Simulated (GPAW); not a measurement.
# How the k mesh moves the magnetism of 1 ML V on Au(111), fcc site, 1 substrate layers, part 2 of 2

Wanted: the cheapest choice of the k mesh that holds the magnetic results of 1 ML V on Au(111), fcc site, 1 substrate layers.

GPAW 26.7.0; revPBE; plane waves with GPAW's PAW setups, scalar-relativistic.

So far, largest spin moment in the augmentation sphere (μB): step 2 (rung 1 (mesh 4×4×1), start ferro +) 1.58; step 3 (rung 1 (mesh 4×2×1), start antiferro q=(0,1/2,0) +-) 2.15; step 4 (rung 2 (mesh 6×6×1), start ferro +) 1.66; step 5 (rung 2 (mesh 6×3×1), start antiferro q=(0,1/2,0) +-) 2.19; step 6 (rung 3 (mesh 8×8×1), start ferro +) 1.76.

## Step 7: Rung 3 (mesh 8×4×1), start antiferro q=(0,1/2,0) +-

order2.py

```python
import json
import numpy as np
from ase import Atoms
from ase.parallel import paropen, parprint
from gpaw import GPAW

atoms = Atoms(['Au', 'Au', 'V', 'V'],
    cell=[[2.877925, 0.0, 0.0],
         [-2.877924, 4.984712, 0.0],
         [0.0, 0.0, 16.227513]],
    scaled_positions=[[0.0, 0.0, 0.431366],
         [0.0, 0.5, 0.431366],
         [0.666667, 0.1666665, 0.568634],
         [0.666667, 0.6666665, 0.568634]],
    pbc=True,
    magmoms=[0.0, 0.0, 1.5, -1.5])
atoms.calc = GPAW(mode={'name': 'pw', 'ecut': 550},
    xc='revPBE',
    kpts={'size': (8, 4, 1), 'gamma': True},
    occupations={'name': 'fermi-dirac', 'width': 0.05},
    convergence={'density': 1e-05, 'energy': 1e-05},
    maxiter=200,
    symmetry={'tolerance': 1e-4},
    txt='order2.txt')
e = atoms.get_potential_energy(force_consistent=True)
res = {'free_energy': e, 'energy_sigma0': atoms.get_potential_energy(), 'fermi_energy': atoms.calc.get_fermi_level()}
res['moments'] = atoms.get_magnetic_moments().tolist()
res['total'] = atoms.get_magnetic_moment()
parprint('site moments (muB):', np.round(res['moments'], 3))
parprint(f"total moment: {res['total']:.3f} muB")
parprint(f'free energy: {e:.6f} eV')
atoms.calc.write('order2.gpw')
with paropen('results.json', 'w') as f:
    json.dump(res, f)
```

Started as:

```
> OMP_NUM_THREADS=1 mpirun -n 2 gpaw python order2.py > order2.log
```

Numbers of over 12 decimals in the logs are rounded to 6 here.

The program printed:

```text
site moments (muB): [ 0.009 -0.009  2.163 -2.163]
total moment: -0.000 muB
free energy: -18.542275 eV

--- order2.txt ---
Input parameters:
  mode=PW(ecut=550),
  convergence={'density': 1e-05, 'energy': 1e-05},
  kpts=MonkhorstPack(size=(8, 4, 1), gamma=True),
  maxiter=200,
  occupations=Occupations(name='fermi-dirac', width=0.05),
  symmetry=Symmetry(tolerance=0.0001),
  xc=XC(name='revPBE')

[...]
|         18 |        -3.290 |     1.000 |        -3.290 |     1.000 |
[...]
|         28 |         0.978 |     0.000 |         0.978 |     0.000 |
|         29 |         1.847 |     0.000 |         1.847 |     0.000 |
|         30 |         2.294 |     0.000 |         2.294 |     0.000 |
|        ... |               |           |               |           |
|         32 |         2.713 |     0.000 |         2.713 |     0.000 |

No gap
No difference between direct/indirect transitions

[key lines of the parts left out:]
Free energy:     -18.542275
Converged in 23 steps
dipole moment: (-5.193824, -19.894462, -0.031084)  # |e|*Ang
Fermi level: -0.445
```

The job ended after 3.8 min (2 MPI ranks of Arm Neoverse N1, shared host; peak memory 0.73 GiB; 7.6 min of CPU time).

Numbers from this step:

| Item | Value |
| --- | --- |
| magnetization | 0 μB |
| final state | antiferromagnetic |
| largest moment | 2.163 μB |

This start lies -143.1 meV a seeded atom from the first, a change of -15.9 meV since rung 2; its largest moment is 2.16 μB.

## Step 8: Rung 4 (mesh 10×10×1), start ferro +

order1.py

```python
import json
import numpy as np
from ase import Atoms
from ase.parallel import paropen, parprint
from gpaw import GPAW

atoms = Atoms(['Au', 'V'],
    cell=[[2.877925, 0.0, 0.0],
         [-1.438962, 2.492356, 0.0],
         [0.0, 0.0, 16.227513]],
    scaled_positions=[[0.0, 0.0, 0.431366],
         [0.666667, 0.333333, 0.568634]],
    pbc=True,
    magmoms=[0.0, 1.5])
atoms.calc = GPAW(mode={'name': 'pw', 'ecut': 550},
    xc='revPBE',
    kpts={'size': (10, 10, 1), 'gamma': True},
    occupations={'name': 'fermi-dirac', 'width': 0.05},
    convergence={'density': 1e-05, 'energy': 1e-05},
    maxiter=200,
    symmetry={'tolerance': 1e-4},
    txt='order1.txt')
e = atoms.get_potential_energy(force_consistent=True)
res = {'free_energy': e, 'energy_sigma0': atoms.get_potential_energy(), 'fermi_energy': atoms.calc.get_fermi_level()}
res['moments'] = atoms.get_magnetic_moments().tolist()
res['total'] = atoms.get_magnetic_moment()
parprint('site moments (muB):', np.round(res['moments'], 3))
parprint(f"total moment: {res['total']:.3f} muB")
parprint(f'free energy: {e:.6f} eV')
atoms.calc.write('order1.gpw')
with paropen('results.json', 'w') as f:
    json.dump(res, f)
```

Started as:

```
> OMP_NUM_THREADS=1 mpirun -n 2 gpaw python order1.py > order1.log
```

The program printed:

```text
site moments (muB): [0.032 1.688]
total moment: 2.257 muB
free energy: -9.140437 eV

--- order1.txt ---
Input parameters:
  mode=PW(ecut=550),
  convergence={'density': 1e-05, 'energy': 1e-05},
  kpts=MonkhorstPack(size=(10, 10, 1), gamma=True),
  maxiter=200,
  occupations=Occupations(name='fermi-dirac', width=0.05),
  symmetry=Symmetry(tolerance=0.0001),
  xc=XC(name='revPBE')

Diagonalizing LCAO Hamiltonian
[...]
|          7 |        -4.780 |     1.000 |        -4.756 |     1.000 |
|          8 |        -3.510 |     1.000 |        -3.409 |     1.000 |
[...]
|         16 |         0.426 |     0.000 |         2.044 |     0.000 |
|         17 |         3.524 |     0.000 |         3.792 |     0.000 |
|         18 |         3.752 |     0.000 |         4.044 |     0.000 |
|         19 |         5.603 |     0.000 |         5.796 |     0.000 |

No gap
No difference between direct/indirect transitions

[key lines of the parts left out:]
Free energy:      -9.140437
Converged in 21 steps
dipole moment: (-2.547954, -9.959561, 0.014200)  # |e|*Ang
Fermi level: -0.292
```

Elapsed: 50 s, on 2 MPI ranks; peak memory 0.47 GiB.

Numbers from this step:

```
magnetization  : 2.257 μB
final state    : ferromagnetic
largest moment : 1.688 μB
```

The largest moment moves by -0.07 μB from rung 3, at 1.2 times its CPU time.

## Step 9: Rung 4 (mesh 10×5×1), start antiferro q=(0,1/2,0) +-

order2.py is the script of step 7 with these lines changed:

```diff
@@ -18,3 +18,3 @@
     xc='revPBE',
-    kpts={'size': (8, 4, 1), 'gamma': True},
+    kpts={'size': (10, 5, 1), 'gamma': True},
     occupations={'name': 'fermi-dirac', 'width': 0.05},
```

Started as:

```
> OMP_NUM_THREADS=1 mpirun -n 2 gpaw python order2.py > order2.log
```

The program printed:

```text
site moments (muB): [ 0.01  -0.01   2.157 -2.157]
total moment: -0.000 muB
free energy: -18.573015 eV

--- order2.txt ---
Input parameters:
  mode=PW(ecut=550),
  convergence={'density': 1e-05, 'energy': 1e-05},
  kpts=MonkhorstPack(size=(10, 5, 1), gamma=True),
  maxiter=200,
  occupations=Occupations(name='fermi-dirac', width=0.05),
  symmetry=Symmetry(tolerance=0.0001),
  xc=XC(name='revPBE')

[...]
|         18 |        -3.288 |     1.000 |        -3.288 |     1.000 |
[...]
|         28 |         0.975 |     0.000 |         0.975 |     0.000 |
|         29 |         1.860 |     0.000 |         1.860 |     0.000 |
|         30 |         2.284 |     0.000 |         2.284 |     0.000 |
|        ... |               |           |               |           |
|         32 |         2.681 |     0.000 |         2.681 |     0.000 |

No gap
No difference between direct/indirect transitions

[key lines of the parts left out:]
Free energy:     -18.573015
Converged in 20 steps
dipole moment: (-5.196361, -19.893535, -0.032503)  # |e|*Ang
Fermi level: -0.426
```

Wall time 4.7 min (2 MPI ranks); peak memory 0.79 GiB; 9.5 min of CPU time.

Numbers from this step:

| Property | Result |
| --- | --- |
| magnetization | 0 μB |
| final state | antiferromagnetic |
| largest moment | 2.157 μB |

This start lies -146.1 meV a seeded atom from the first, a change of -3.0 meV since rung 3; its largest moment is 2.16 μB.

## Step 10: Rung 5 (mesh 14×14×1), start ferro +

order1.py is the script of step 8 with these lines changed:

```diff
@@ -16,3 +16,3 @@
     xc='revPBE',
-    kpts={'size': (10, 10, 1), 'gamma': True},
+    kpts={'size': (14, 14, 1), 'gamma': True},
     occupations={'name': 'fermi-dirac', 'width': 0.05},
```

Started as:

```
> OMP_NUM_THREADS=1 mpirun -n 2 gpaw python order1.py > order1.log
```

The program printed:

```text
site moments (muB): [0.039 1.73 ]
total moment: 2.321 muB
free energy: -9.142131 eV

--- order1.txt ---
Input parameters:
  mode=PW(ecut=550),
  convergence={'density': 1e-05, 'energy': 1e-05},
  kpts=MonkhorstPack(size=(14, 14, 1), gamma=True),
  maxiter=200,
  occupations=Occupations(name='fermi-dirac', width=0.05),
  symmetry=Symmetry(tolerance=0.0001),
  xc=XC(name='revPBE')

Diagonalizing LCAO Hamiltonian
[...]
|          7 |        -4.801 |     1.000 |        -4.771 |     1.000 |
|          8 |        -3.521 |     1.000 |        -3.424 |     1.000 |
[...]
|         16 |         0.439 |     0.000 |         2.060 |     0.000 |
|         17 |         3.530 |     0.000 |         3.791 |     0.000 |
|         18 |         3.747 |     0.000 |         4.045 |     0.000 |
|         19 |         5.604 |     0.000 |         5.797 |     0.000 |

No gap
No difference between direct/indirect transitions

[key lines of the parts left out:]
Free energy:      -9.142131
Converged in 21 steps
dipole moment: (-2.545595, -9.961091, 0.012283)  # |e|*Ang
Fermi level: -0.300
```

The job ended after 77 s (2 MPI ranks; peak memory 0.5 GiB).

Read from the output:

| Property | Result |
| --- | --- |
| magnetization | 2.321 μB |
| final state | ferromagnetic |
| largest moment | 1.730 μB |

The largest moment moves by +0.04 μB from rung 4, at 1.6 times its CPU time.

## Step 11: Rung 5 (mesh 14×7×1), start antiferro q=(0,1/2,0) +-

order2.py is the script of step 9 with these lines changed:

```diff
@@ -18,3 +18,3 @@
     xc='revPBE',
-    kpts={'size': (10, 5, 1), 'gamma': True},
+    kpts={'size': (14, 7, 1), 'gamma': True},
     occupations={'name': 'fermi-dirac', 'width': 0.05},
```

Started as:

```
> OMP_NUM_THREADS=1 mpirun -n 2 gpaw python order2.py > order2.log
```

The program printed:

```text
site moments (muB): [ 0.012 -0.012  2.162 -2.162]
total moment: 0.000 muB
free energy: -18.583047 eV

--- order2.txt ---
Input parameters:
  mode=PW(ecut=550),
  convergence={'density': 1e-05, 'energy': 1e-05},
  kpts=MonkhorstPack(size=(14, 7, 1), gamma=True),
  maxiter=200,
  occupations=Occupations(name='fermi-dirac', width=0.05),
  symmetry=Symmetry(tolerance=0.0001),
  xc=XC(name='revPBE')

[...]
|         18 |        -3.281 |     1.000 |        -3.281 |     1.000 |
[...]
|         28 |         0.984 |     0.000 |         0.984 |     0.000 |
|         29 |         1.866 |     0.000 |         1.866 |     0.000 |
|         30 |         2.293 |     0.000 |         2.293 |     0.000 |
|        ... |               |           |               |           |
|         32 |         2.706 |     0.000 |         2.706 |     0.000 |

No gap
No difference between direct/indirect transitions

[key lines of the parts left out:]
Free energy:     -18.583047
Converged in 20 steps
dipole moment: (-5.193717, -19.894977, -0.031835)  # |e|*Ang
Fermi level: -0.441
```

Run time: 8.7 min. Hardware: 2 MPI ranks; peak memory 1 GiB; 17 min of CPU time.

This step gave:

* magnetization: 0 μB
* final state: antiferromagnetic
* largest moment: 2.162 μB

This start lies -149.4 meV a seeded atom from the first, a change of -3.3 meV since rung 4; its largest moment is 2.16 μB.

## Step 12: Side by side

Ladder, by row:

```csv
rung,mesh,state from the first start,state from the second start,second less first (meV a seeded atom),"moment, first (μB)","moment, second (μB)",CPU time (s)
1,4x4x1,ferromagnetic,antiferromagnetic,-178.9,1.583,2.147,228.2
2,6x6x1,ferromagnetic,antiferromagnetic,-127.2,1.657,2.192,288.9
3,8x8x1,ferromagnetic,antiferromagnetic,-143.1,1.759,2.163,539.2
4,10x10x1,ferromagnetic,antiferromagnetic,-146.1,1.688,2.157,668.3
5,14x14x1,ferromagnetic,antiferromagnetic,-149.4,1.73,2.162,1202
```

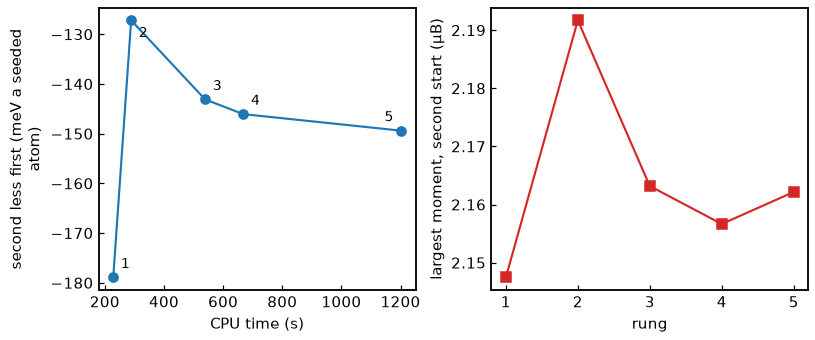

Result against cost, rungs numbered as in the table, and the moment by rung.

## Step 13: Outcome

| Quantity | Value |
| --- | --- |
| range of the moment in the table, second start | 2.15 to 2.19 μB |
| range of CPU time | 3.8 min to 20 min |
| range of the energy difference | -179 to -127 meV a seeded atom |
| first rung from which all stay within 7.5 meV of the last | 3 |

From rung 3 on the result stays within 6.3 meV of the last rung, inside the margin of 7.5 meV set for it, at 45 % of the last rung's cost. The second start ends lower on every rung of the table; whether functional and cell give the true order is another question.

[Logs and program files are shortened in this print: banners, set-up blocks, solver, clock and traceback lines can be left out without a mark of their own.]

[Logs are printed without paths, hosts, clocks, repeated set-up lines and the standing remarks that a program may print on its own settings, such as how far it seeks lower states.]

[Hosts, paths, dates, database ids (printed as entryN), source tags and the programs' standing remarks are cut or masked in the printed files.]

[Where a cell is said to come from a database of computed structures, the database is the Materials Project.]
